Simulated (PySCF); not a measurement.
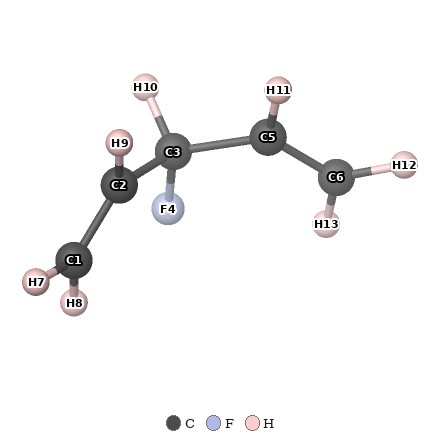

C₅H₇F, SMILES C=CC(F)C=C. Vertical core-electron binding energies by ΔSCF (B3LYP, pcX-2 on the ionised atom, pcseg-1 elsewhere, spin-free X2C; PySCF 2.14.0, at a PBE0-D3(BJ)/def2-SVP geometry (no frequency check)), gas phase, against the vacuum level. One atom of each kind was ionised; within a panel, areas follow the number of like atoms, each panel is scaled alone, Gaussians of 0.6 eV full width. Only the regions named are shown. Lines closer than the width merge in the curve.

Q: Predict the C 1s and F 1s photoelectron lines.

A:
```csv
level,atoms,binding energy (eV)
C 1s,C3,293.4
C 1s,"C2, C5",290.9
C 1s,"C1, C6",290.5
F 1s,F4,692.2
```

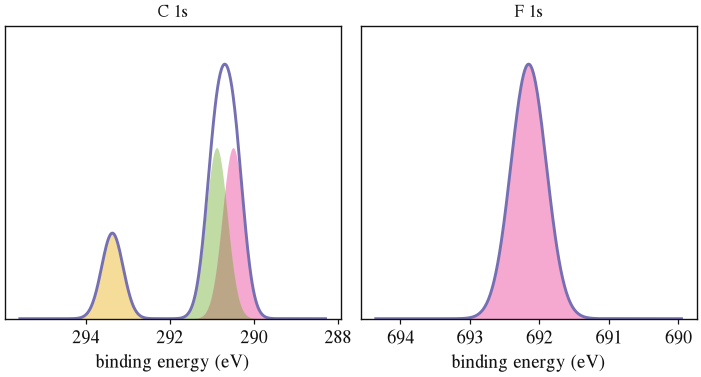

Note: one conformer of a flexible molecule.

The PySCF run behind this (13 atoms in its input) took 56 s of wall time on one thread of Arm Neoverse N1, with a peak memory of 0.57 GiB. The host was shared, so the time is rough.
